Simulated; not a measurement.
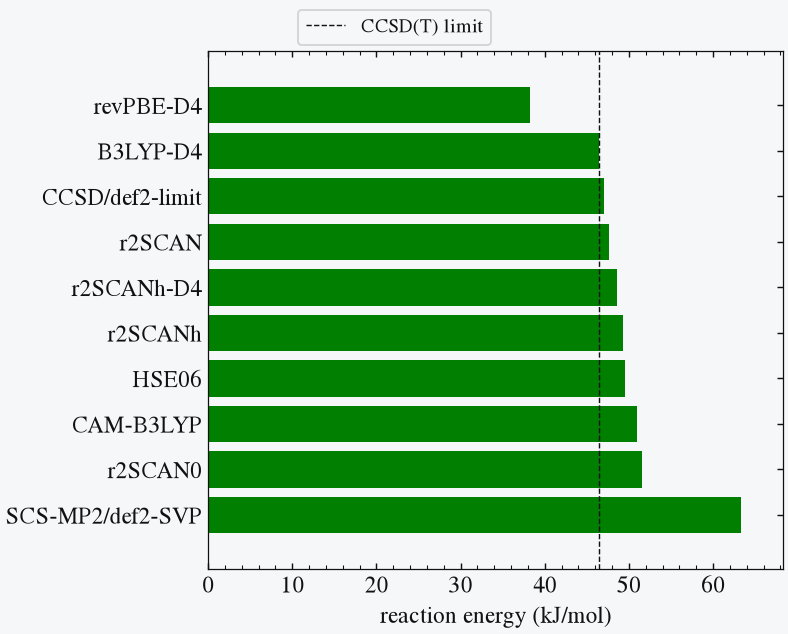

Electronic reaction energy of CH₄CdS₂ (C[S][Cd][SH]) + GeH₂ClF ([F][GeH2][Cl]) → CdHSF ([F][Cd][SH]) + CH₅ClGeS (C[S][GeH2][Cl]) (SMILES in brackets) at several levels (functionals in def2-TZVPP unless a basis is named), isolated molecules at PBE0-D4 triple-zeta geometries, minima by their frequencies, no zero-point or thermal terms. The line is frozen-core CCSD(T) at the basis limit (MP2 extrapolated from triple and quadruple zeta, plus CCSD(T) less MP2 in a smaller set). No dispersion term is added to r2SCAN, r2SCANh, HSE06, CAM-B3LYP and r2SCAN0. The distance of SCS-MP2/def2-SVP to the limit includes basis error. Core potentials past Kr. The limit lies 5.7 kJ/mol from CCSD(T)/def2-TZVPP, so the line itself is uncertain by a part of that.

Which level comes closest to the line (CCSD(T) limit), and which misses most?

Closest B3LYP-D4 (46.5 kJ/mol), against 46.4 kJ/mol; farthest SCS-MP2/def2-SVP (63.3 kJ/mol).

Give the values.

| level | kJ/mol | less CCSD(T) limit |
| --- | --- | --- |
| revPBE-D4 | 38.2 | −8.2 |
| B3LYP-D4 | 46.5 | 0.1 |
| CCSD/def2-limit | 47.0 | 0.6 |
| r2SCAN | 47.6 | 1.2 |
| r2SCANh-D4 | 48.6 | 2.2 |
| r2SCANh | 49.3 | 2.9 |
| HSE06 | 49.5 | 3.1 |
| CAM-B3LYP | 51.0 | 4.6 |
| r2SCAN0 | 51.6 | 5.1 |
| SCS-MP2/def2-SVP | 63.3 | 16.8 |
| CCSD(T) limit | 46.4 | 0.0 |

Known limits of this run: no scalar relativity up to krypton; outer-core shells are correlated without core-valence functions, which makes the correlated values less sure; one conformer of each flexible molecule.
